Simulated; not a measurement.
## Zr₃O: single-point calculation

The run: single-point calculation of Zr₃O (8 atoms in the cell). Method and program: DFT r2SCAN, scalar-relativistic, plane waves, PAW, no spin polarisation.

The structure was made by swapping elements on the sites of another compound; it need not be a known phase. It belongs to a series of runs on one base structure; here: A15 type (Pm-3n, No. 223); cell x1. Figures and captions count atoms from 1; the log counts them from 0 in places.

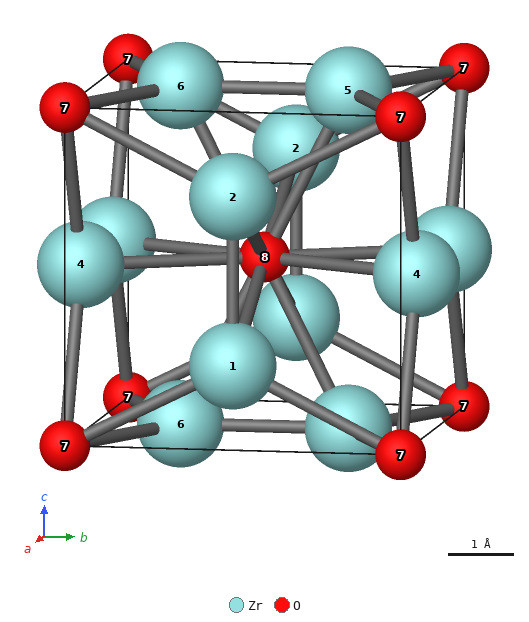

**Figure 1.** The structure (ball-and-stick view of the cell of the calculation, seen slightly off an axis; atoms are numbered from 1 in the order of the input). An atom can appear more than once, as a periodic image. Near neighbours in the periodic cell (some may lie outside the picture): Zr has 4 O at 2.95 Å and 2 Zr at 2.64 Å; O has 12 Zr at 2.95 Å.

Key numbers:

```csv
quantity,value
outcome,converged
space group (tolerance 0.01 Å),Pm-3n (223)
electrons treated,84
free energy,−26301.7602 eV
Fermi energy,14.019 eV
gap on the k-point mesh,none (metallic)
pressure,0.11 GPa
largest force (length of the vector),under 0.001 eV/Å
hardware,"1 thread of Arm Neoverse V1, 24 GiB of memory available, shared host"
wall time,13 s
peak memory,0.68 GiB
```

The input:
```yaml
crystal:
  lattice:
    - [5.2779625327, 0.0, 0.0]
    - [0.0, 5.2779625327, 0.0]
    - [0.0, 0.0, 5.2779625327]
  atoms:
    - { symbol: Zr, position: [0.0, 0.5, 0.25] }
    - { symbol: Zr, position: [1.0, 0.5, 0.75] }
    - { symbol: Zr, position: [0.25, 1.0, 0.5] }
    - { symbol: Zr, position: [0.75, 1.0, 0.5] }
    - { symbol: Zr, position: [0.5, 0.75, 1.0] }
    - { symbol: Zr, position: [0.5, 0.25, 1.0] }
    - { symbol: O, position: [0.0, 0.0, 0.0] }
    - { symbol: O, position: [0.5, 0.5, 0.5] }
basis:
  ecutwfc: 500
kpoints:
  mp_grid: { grid: [4, 4, 4] }
hamiltonian:
  xc: r2scan
scf:
  occupations: { method: gaussian, width: 0.1 }
output:
  forces: true
  stress: true
  eigenvalues: true
```

Launched with:
```bash
dft run input.yaml --threads 1 --pin off --max-ram 3072MiB --backend cpu --events-out ev --progress --plain --runs-dir out
```

The program's output:
```
Engine: dft, aarch64-unknown-linux-gnu
Pseudopotentials: kind: paw
Pseudopotential: Zr, paw, valence charge 12, recommended cutoff 500 eV (meta_gga), Zr.paw
Pseudopotential: O, paw, valence charge 6, recommended cutoff 500 eV (meta_gga), O.paw
Functional definition: r2SCAN
  parameter k0 = 0.174
  parameter k1 = 0.065
  parameter a1 = 4.9479
  exchange = r2scan_x(k0 = k0, k1 = k1, a1 = a1)
  correlation = r2scan_c
Crystal: 8 atoms, lattice volume = 147.028 Å³
Basis set: ecut = 500 eV, 3743 PW (Γ), exchange–correlation on 160×160×160 points (64 copies of the dense FFT grid, shifted against one another)
Bands: 51, of which v1, the nominal top of the filled ones, is band 42 counted from 1 (41 counted from 0)
Symmetry: 48 space group operations
Space group: Pm-3n (ITA 223), of the structure as read, at distance tolerance 5.3e-5 Å
k-points: 10 of 64
Non-local potential: Zr, projectors of the file, l = 0: 3, l = 1: 2, l = 2: 2, l = 3: 2
Non-local potential: O, projectors of the file, l = 0: 2, l = 1: 2, l = 2: 1
PAW form: soft (Blöchl's): semilocal exchange-correlation on the pseudo side does not see the compensation charge
PAW frozen core: Zr, regenerated for the run's functional (the file was generated under x = pbe(κ = 0.804, μ = 0.2195149727645171), c = pbe(β = 0.06672455060314922))
PAW frozen core: O, regenerated for the run's functional (the file was generated under x = pbe(κ = 0.804, μ = 0.2195149727645171), c = pbe(β = 0.06672455060314922))
PAW one-centre angular grid: Zr, 590 points (default); XC on 160 Gauss nodes
PAW one-centre angular grid: O, 302 points (default); XC on 160 Gauss nodes
Initial density: superposition of atomic densities (neutral atoms: chi_scale 0, normalization atom), corrected by the library's trained network
Initial wavefunctions: pseudopotential atomic-orbital guess
Functional: x = r2scan, c = r2scan; τ floored in thin density (d = 2e-4 eV/Å³)
SCF iter   1: F=—  HF=-26301.454842 eV  |F-HF|=—  |Δ(HF+E_count)|=         —  Δρ=1.40e-2  dr2=4.91e-1  dr2_τ=1.33e-1  ethr=1.77e-3  ⟨swp⟩=5.3  Hψ=1888  notcnv=0
preconditioner: auto → Kerker (q_TF=auto, 2.485 Å⁻¹)  [metal: Δε(μ)=0.031 eV  Ē_g=3.879 eV  σ=0.100 eV  W_gap=0.17  n_scr=32 (ndim 8)  ℏωp=17.3 eV  f_vac=0.000  D(μ)=7.75/eV (n_scr^D=80)]
SCF iter   2: F=—  HF=-26301.745215 eV  |F-HF|=—  |Δ(HF+E_count)|=   2.90e-1  Δρ=7.86e-3  dr2=4.93e-2  dr2_τ=1.74e-2  ethr=5.85e-4  ⟨swp⟩=2.0  Hψ=839  notcnv=0  defer=21
SCF iter   3: F=—  HF=-26301.756917 eV  |F-HF|=—  |Δ(HF+E_count)|=   1.17e-2  Δρ=3.86e-3  dr2=2.63e-2  dr2_τ=1.11e-3  ethr=5.87e-5  ⟨swp⟩=2.0  Hψ=566  notcnv=0  defer=21
SCF iter   4: F=—  HF=-26301.759951 eV  |F-HF|=—  |Δ(HF+E_count)|=   3.03e-3  Δρ=1.46e-3  dr2=2.59e-3  dr2_τ=2.77e-4  ethr=3.13e-5  ⟨swp⟩=2.0  Hψ=644  notcnv=0  defer=21
SCF iter   5: F=—  HF=-26301.760177 eV  |F-HF|=—  |Δ(HF+E_count)|=   2.25e-4  Δρ=4.37e-4  dr2=3.68e-4  dr2_τ=3.14e-5  ethr=3.09e-6  ⟨swp⟩=2.0  Hψ=660  notcnv=0  defer=21
SCF iter   6: F=—  HF=-26301.760232 eV  |F-HF|=—  |Δ(HF+E_count)|=   5.54e-5  Δρ=7.40e-5  dr2=5.41e-6  dr2_τ=8.37e-7  ethr=4.39e-7  ⟨swp⟩=2.0  Hψ=658  notcnv=0  defer=21
SCF iter   7: F=—  HF=-26301.760241 eV  |F-HF|=—  |Δ(HF+E_count)|=   8.70e-6  Δρ=2.29e-5  dr2=5.80e-7  dr2_τ=2.95e-8  ethr=6.44e-9  ⟨swp⟩=2.0  Hψ=923  notcnv=0  defer=21
SCF iter   8: F=-26301.760241 eV  HF=-26301.760241 eV  |F-HF|=2.10e-8  |Δ(HF+E_count)|=   6.36e-7  Δρ=7.12e-6  dr2=7.34e-8  dr2_τ=3.42e-9  ethr=1.19e-10  ⟨swp⟩=10.3  Hψ=1959  notcnv=0
SCF 1 converged in 8 iterations: F = -26301.760241 eV  dr2 = 7.34e-8
  greatest PAW one-centre occupation: 0.989 electrons in one spin orbital (limit 2), on the Zr atom at site 3 (counted from 0), in its partial waves of l = 0
```

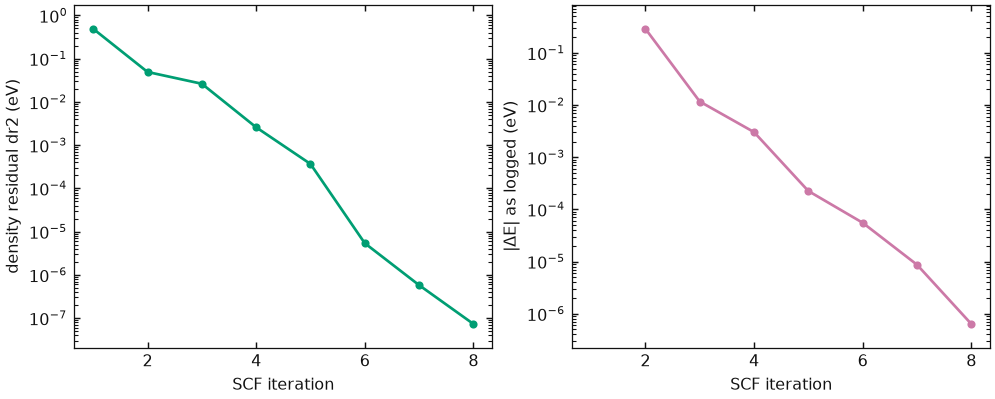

**Figure 2.** Convergence of the self-consistent field: density residual dr2 and size of the energy change against the SCF iteration. The residual falls at every step.

```
SCF converged after 8 iterations
Free energy (F): -26301.760241 eV
Harris-Foulkes:  -26301.760241 eV  (|F-HF|=2.10e-8)
Internal energy: -26301.725102 eV  (E = F + TS)
E sigma→0 (E₀):  -26301.742672 eV
Entropy (-TS):   -0.035139 eV (-4.392 meV/atom)
Fermi energy:    14.019283 eV
--- Per-component energies (eV) ---
  E_band       = -566.537056
  E_kinetic    = 2348.786606
  E_local      = -4164.227995  (includes V_loc(G=0)·N_el)
  E_nonlocal   = 584.476886
  E_hartree    = 1306.407272
  E_xc         = -1079.146357
  E_vxc        = -1477.461734  (∫ρ·V_xc dr)
  E_paw        = -18146.366797  (= ΣΔE_a)
  E_vpaw       = -560.606100  (= ΣTr[D̂ρ^β])
  E_aug_tail   = 0.001919  (compensation charges beyond the density's cutoff)
  E_vtau       = 89.672715  (kinetic-family band-sum trace: ∫τ·v_τ [+ j·A + Jᵃ·Aᵃ] dr)
  E_ewald      = -7150.604305
  E_core_change = -1.052332  (= ΣΔE_core)
  E_smearing   = -0.035139  (= −TS)
  E_closure    = -0.000000  (closes the sum)
  Σ components = -26301.760241   (vs F -26301.760241, Δ=0.00e0)
--- Forces (eV/Å), atoms counted from 1 ---
  atom   1  Zr     0.00000000     0.00000000    -0.00000000
  atom   2  Zr     0.00000000     0.00000000    -0.00000000
  atom   3  Zr    -0.00000000     0.00000000     0.00000000
  atom   4  Zr    -0.00000000    -0.00000000     0.00000000
  atom   5  Zr    -0.00000000     0.00000000     0.00000000
  atom   6  Zr     0.00000000     0.00000000     0.00000000
  atom   7  O      0.00000000     0.00000000    -0.00000000
  atom   8  O      0.00000000     0.00000000     0.00000000
  max |Σ_I F_I| component: 2.37e-17 eV/Å
--- Stress (GPa, compression-positive) ---
        0.112687      -0.000000       0.000000
       -0.000000       0.112687       0.000000
        0.000000       0.000000       0.112687
  P = ⅓ Tr σ = 0.1127 GPa (1.127 kbar)
--- Band table (eV; the first three rows and the last of 10) ---
  k-point 0: bands = ["-36.3664", "-36.2256", "-36.2256", "-35.8632", "-35.8632", "-35.8632", "-14.9296", "-14.9296", "-14.6688", "-13.9873", "-13.9873", "-13.9873", "-13.4080", "-13.4080", "-13.4080", "-13.3444", "-13.3444", "-13.3444", "-13.2169", "-13.2169", "-13.2169", "-12.2616", "-12.2616", "-12.2616", "-4.8495", "-4.7898", "9.6281", "9.6281", "9.6281", "9.7228", "9.7228", "9.7228", "10.2161", "11.8181", "11.8181", "11.9358", "11.9358", "11.9358", "12.5653", "13.1510", "14.1672", "14.1672", "14.1672", "14.7491", "14.7491", "15.1008", "15.5456", "15.5456", "15.5456", "16.7467", "16.7467"]
  k-point 1: bands = ["-36.3370", "-36.2416", "-36.1838", "-35.9234", "-35.8632", "-35.8632", "-14.9158", "-14.8391", "-14.4629", "-13.9806", "-13.9806", "-13.8783", "-13.4694", "-13.4694", "-13.4324", "-13.3805", "-13.2642", "-13.2642", "-13.2454", "-13.2431", "-13.2431", "-12.6847", "-12.2627", "-12.2627", "-4.8257", "-4.7872", "9.1507", "9.6033", "9.6637", "9.6637", "9.8170", "9.8170", "11.2958", "11.4239", "12.0916", "12.0916", "12.2519", "12.2837", "13.1491", "13.3539", "13.8017", "13.8017", "14.0672", "14.1023", "14.3115", "15.3896", "15.6669", "15.7084", "15.7084", "16.7550", "16.9904"]
  k-point 2: bands = ["-36.2836", "-36.2836", "-36.0618", "-36.0618", "-35.8631", "-35.8631", "-14.8758", "-14.8758", "-13.9752", "-13.9752", "-13.6610", "-13.6610", "-13.6147", "-13.6147", "-13.4880", "-13.4880", "-13.3134", "-13.3134", "-13.2872", "-13.2872", "-13.2075", "-13.2075", "-12.2638", "-12.2638", "-4.7934", "-4.7934", "9.1726", "9.1726", "9.6776", "9.6776", "9.9425", "9.9425", "11.9645", "11.9645", "12.2770", "12.2770", "12.4386", "12.4386", "13.3294", "13.3294", "13.4926", "13.4926", "13.7981", "13.7981", "15.0371", "15.0371", "15.8994", "15.8994", "16.4526", "16.4526", "16.7160"]
  k-point 9: bands = ["-36.0728", "-36.0728", "-36.0728", "-36.0728", "-36.0728", "-36.0728", "-13.8708", "-13.8708", "-13.7705", "-13.7705", "-13.7705", "-13.7705", "-13.7705", "-13.7705", "-13.3667", "-13.3667", "-13.3667", "-13.3667", "-13.3667", "-13.3667", "-13.2949", "-13.2949", "-13.2949", "-13.2949", "-4.7467", "-4.7467", "9.6908", "9.6908", "9.6908", "9.6908", "9.6908", "9.6908", "12.7551", "12.7551", "12.7551", "12.7551", "12.7551", "12.7551", "14.3599", "14.3599", "14.3599", "14.3599", "14.3599", "14.3599", "15.2221", "15.2221", "15.2221", "15.2221", "15.4983", "15.4983", "16.5849"]
```

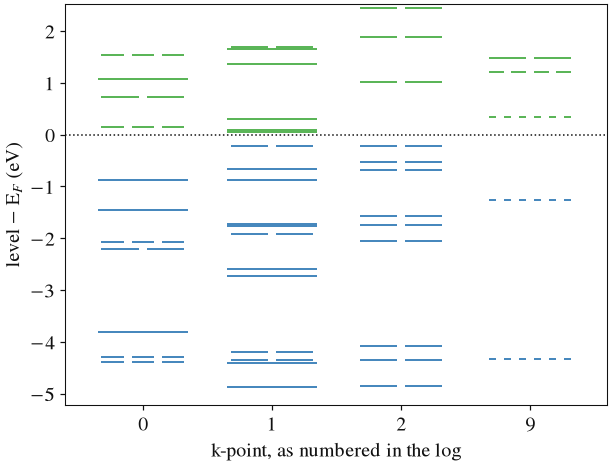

**Figure 3.** Kohn–Sham levels near the Fermi level (dotted) at the few k-points that the log prints; levels within 0.02 eV of each other stand side by side. The system is metallic on the full mesh.
